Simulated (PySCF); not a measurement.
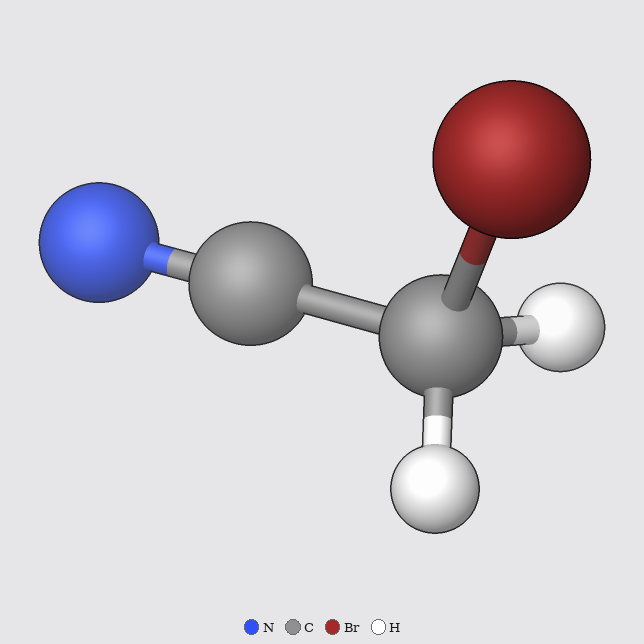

The computed structure is the end point of a PBE0-D3(BJ)/def2-SVP optimisation. No frequency run is at hand to confirm it as a minimum. Level of theory: PBE0-D3(BJ)/def2-SVP, gas phase (PySCF 2.14.0).

> What are the rotational constants?

22.373, 2.179, 2.011 GHz.

The PBE0-D3(BJ)/def2-SVP geometry optimisation behind this (6 atoms in its input) took 9.5 s (wall time) on one thread (processor not recorded).
